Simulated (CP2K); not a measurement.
# r2SCAN/TZV2P-MOLOPT-SCAN-GTH (core potential) run of SiO2 (silicon dioxide molecule)

What is the energy change on altering one bond length of SiO2 (silicon dioxide molecule) at r2SCAN/TZV2P-MOLOPT-SCAN-GTH (core potential)? 

The results are computed with CP2K 2026.2.

4 further runs of the same task are left out: 2 that didn't finish, 2 set aside as unsound or not needed.

## 1. The system as given

SiO2: 3 atoms, total charge 0, spin state singlet. SMILES: `O=[Si]=O`. Geometry: relaxed at PBE0-D4/def2-TZVP.

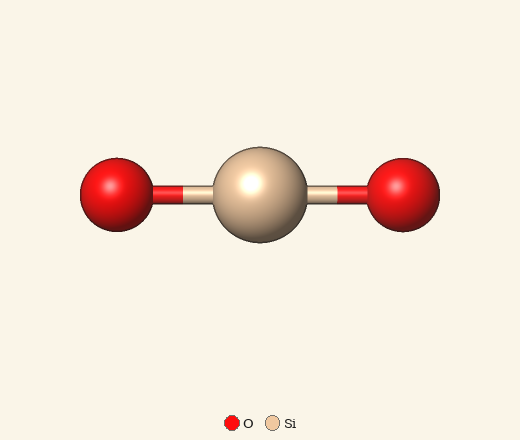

Viewed from a chosen angle; oxygen red, silicon light orange.

## 2. A single-point energy at r2SCAN/TZV2P-MOLOPT-SCAN-GTH (core potential)

The input, job.inp:

```
&GLOBAL
 PROJECT job
 RUN_TYPE ENERGY
 PRINT_LEVEL MEDIUM
&END GLOBAL

&FORCE_EVAL
 METHOD QS
 &DFT
  BASIS_SET_FILE_NAME BASIS_MOLOPT_UZH
  POTENTIAL_FILE_NAME POTENTIAL_UZH
  CHARGE 0
  MULTIPLICITY 1
  &QS
   METHOD GPW
   EPS_DEFAULT 1.0E-10
  &END QS
  &MGRID
   CUTOFF 550
   REL_CUTOFF 50
   NGRIDS 4
  &END MGRID
  &POISSON
   PERIODIC NONE
   POISSON_SOLVER MULTIPOLE
  &END POISSON
  &SCF
   SCF_GUESS ATOMIC
   EPS_SCF 1.0E-06
   MAX_SCF 150
   ADDED_MOS 10
   &DIAGONALIZATION
    ALGORITHM STANDARD
   &END DIAGONALIZATION
   &MIXING
    METHOD DIRECT_P_MIXING
    ALPHA 0.4
   &END MIXING
  &END SCF
  &XC
   &XC_FUNCTIONAL
    &MGGA_X_R2SCAN
    &END MGGA_X_R2SCAN
    &MGGA_C_R2SCAN
    &END MGGA_C_R2SCAN
   &END XC_FUNCTIONAL
  &END XC
  &PRINT
   &MOMENTS
    PERIODIC F
    REFERENCE COM
    MAX_MOMENT 1
   &END MOMENTS
   &MO ON
    ENERGIES T
    OCCUPATION_NUMBERS T
    NDIGITS 6
    &EACH
     QS_SCF 0
    &END EACH
    ADD_LAST NUMERIC
   &END MO
   &HIRSHFELD OFF
   &END HIRSHFELD
  &END PRINT
 &END DFT
 &SUBSYS
  &CELL
   ABC [angstrom] 8.4 9.5 8
   PERIODIC NONE
  &END CELL
  &COORD
   O      4.897730     5.979605     4.518760
   Si     4.199990     4.750005     4.000000
   O      3.502270     3.520395     3.481240
  &END COORD
  &KIND O
   BASIS_SET TZV2P-MOLOPT-SCAN-GTH-q6
   POTENTIAL GTH-SCAN-q6
  &END KIND
  &KIND Si
   BASIS_SET TZV2P-MOLOPT-SCAN-GTH-q4
   POTENTIAL GTH-SCAN-q4
  &END KIND
 &END SUBSYS
&END FORCE_EVAL
```

On the command line:

```bash
$ OMP_NUM_THREADS=1 cp2k.psmp -i job.inp -o job.out
```

The program printed:

```text
CP2K| version string:                                       CP2K version 2026.2
[...]
 GLOBAL| Method name                                                        CP2K
[...]
 GLOBAL| Run type                                                         ENERGY
[...]
 DFT| Spin restricted Kohn-Sham (RKS) calculation                            RKS
 DFT| Multiplicity                                                             1
[...]
 DFT| Charge                                                                   0
[...]
 FUNCTIONAL| MGGA_X_R2SCAN:
[...]
 FUNCTIONAL| MGGA_C_R2SCAN:
[...]
 QS| Method:                                                                 GPW
[...]
 QS| Density cutoff [a.u.]:                                                275.0
[...]
 QS| Relative density cutoff [a.u.]:                                        25.0
[...]
                             - Atoms:                                          3
[...]
                             - Spherical basis functions:                     87
[...]
 Number of electrons:                                                         16
[...]
     1 P_Mix/Diag. 0.40E+00    2.0     1.41791068       -35.6542744927 -3.57E+01
[...]
    14 DIIS/Diag.  0.25E-06    2.3     0.00000012       -35.9122276054 -5.96E-10
  *** SCF run converged in    14 steps ***
[...]
  Overlap energy of the core charge distribution:               0.00000025256482
  Self energy of the core charge distribution:                -94.73567196154364
  Core Hamiltonian energy:                                     25.74913183858144
  Hartree energy:                                              41.21087330431396
  Exchange-correlation energy:                                 -8.13656103931915
  Total energy:                                               -35.91222760540258
[...]
                     Mulliken Population Analysis
 #  Atom  Element  Kind  Atomic population                           Net charge
       1     O        1          6.461834                             -0.461834
       2     Si       2          3.076333                              0.923667
       3     O        1          6.461833                             -0.461833
 # Total charge                             16.000000                 -0.000000
[...]
  Dipole moment [Debye]
    X= -0.5202070E-04 Y=  0.2562865E-04 Z= -0.3211048E-07  Total=      0.0000580
 ENERGY| Total FORCE_EVAL ( QS ) energy [hartree]            -35.912227605402578
[...]
```

Run time: 34 s. Hardware: 1 thread of Arm Neoverse V1, shared host; peak memory 0.86 GiB.

## 3. The distorted shape at the same level

The input, qs.inp:

```
&GLOBAL
    PROJECT qs
    RUN_TYPE ENERGY
    PRINT_LEVEL MEDIUM
&END

&FORCE_EVAL
    METHOD Quickstep
    &DFT
        BASIS_SET_FILE_NAME BASIS_MOLOPT_UZH
        POTENTIAL_FILE_NAME POTENTIAL_UZH
        &QS
            METHOD GPW
            EPS_DEFAULT 1.0E-10
        &END
        &MGRID
            CUTOFF 550
            REL_CUTOFF 50
            NGRIDS 4
        &END
        &POISSON
            PERIODIC NONE
            POISSON_SOLVER MULTIPOLE
        &END
        &SCF
            SCF_GUESS ATOMIC
            EPS_SCF 1.0E-06
            MAX_SCF 50
            &OT
                MINIMIZER DIIS
                PRECONDITIONER FULL_ALL
            &END
            &OUTER_SCF
                EPS_SCF 1.0E-06
                MAX_SCF 5
            &END
        &END
        &XC
            &XC_FUNCTIONAL
                &MGGA_X_R2SCAN
                &END
                &MGGA_C_R2SCAN
                &END
            &END
        &END
        &PRINT
            &MOMENTS
                PERIODIC F
                REFERENCE COM
                MAX_MOMENT 1
            &END
            &MO_CUBES
                NLUMO 3
                NHOMO -1
                WRITE_CUBE F
            &END
            &HIRSHFELD OFF
            &END
        &END
    &END
    &SUBSYS
        &CELL
            ABC 8.6 9.8 8.2
            PERIODIC NONE
        &END
        &COORD
            O      5.102384     6.314034     4.696569
            Si     4.195336     4.715576     4.022191
            O      3.497615     3.485967     3.503431
        &END
        &KIND O
            BASIS_SET TZV2P-MOLOPT-SCAN-GTH-q6
            POTENTIAL GTH-SCAN-q6
        &END
        &KIND Si
            BASIS_SET TZV2P-MOLOPT-SCAN-GTH-q4
            POTENTIAL GTH-SCAN-q4
        &END
    &END
&END
```

On the command line:

```bash
$ OMP_NUM_THREADS=1 cp2k.psmp -i qs.inp -o qs.out
```

The program printed:

```text
CP2K| version string:                                       CP2K version 2026.2
[...]
 GLOBAL| Method name                                                        CP2K
[...]
 GLOBAL| Run type                                                         ENERGY
[...]
 DFT| Spin restricted Kohn-Sham (RKS) calculation                            RKS
 DFT| Multiplicity                                                             1
[...]
 DFT| Charge                                                                   0
[...]
 FUNCTIONAL| MGGA_X_R2SCAN:
[...]
 FUNCTIONAL| MGGA_C_R2SCAN:
[...]
 QS| Method:                                                                 GPW
[...]
 QS| Density cutoff [a.u.]:                                                275.0
[...]
 QS| Relative density cutoff [a.u.]:                                        25.0
[...]
                             - Atoms:                                          3
[...]
                             - Spherical basis functions:                     87
[...]
 Number of electrons:                                                         16
[...]
     1 OT DIIS     0.15E+00    2.5     0.21399975       -34.2973255503 -3.43E+01
[...]
    38 OT DIIS     0.15E+00    2.5     0.00000076       -35.8131072880 -1.01E-09
  *** SCF run converged in    38 steps ***
[...]
  Overlap energy of the core charge distribution:               0.00000012628618
  Self energy of the core charge distribution:                -94.73567196154364
  Core Hamiltonian energy:                                     25.20157403578565
  Hartree energy:                                              41.66069728526451
  Exchange-correlation energy:                                 -7.93970677375683
  Total energy:                                               -35.81310728796414
[...]
                     Mulliken Population Analysis
 #  Atom  Element  Kind  Atomic population                           Net charge
       1     O        1          6.521538                             -0.521538
       2     Si       2          3.054968                              0.945032
       3     O        1          6.423494                             -0.423494
 # Total charge                             16.000000                  0.000000
[...]
  Dipole moment [Debye]
    X= -0.4658886E+00 Y= -0.8069026E+00 Z= -0.3474671E+00  Total=      0.9944232
[...]
 WARNING : did not converge in ot_eigensolver
 number of iterations          299  exceeded maximum
 current gradient / target gradient   1.8505414864321068E-005  /    1.0000000000000001E-005
[...]
 HOMO - LUMO gap [eV] :    2.250219
 ENERGY| Total FORCE_EVAL ( QS ) energy [hartree]            -35.813107287964137
[...]
```

It took 1.8 min on 1 thread of Arm Neoverse V1, shared host; peak memory 0.94 GiB.

## 4. Summary of results

Level: r2SCAN/TZV2P-MOLOPT-SCAN-GTH (core potential).

```
                                                          quantity         value
                                         first shape: total energy  -35.91223 Eh
                                        first shape: dipole moment        0.00 D
                                          first shape: HOMO energy      -8.71 eV
                                          first shape: LUMO energy      -4.14 eV
                                        first shape: HOMO–LUMO gap       4.57 eV
                                     distorted shape: total energy  -35.81311 Eh
                                    distorted shape: dipole moment        0.99 D
                                      distorted shape: HOMO energy      -7.65 eV
                                      distorted shape: LUMO energy      -5.40 eV
                                    distorted shape: HOMO–LUMO gap       2.25 eV
energy change with the O1–Si2 bond stretched from 1.506 to 1.958 Å      2.697 eV
```

**Reading.** With the O1–Si2 bond stretched from 1.506 to 1.958 Å the energy rises by 2.70 eV (62 kcal/mol). The first shape isn't relaxed at this level, so the change isn't measured from a minimum.
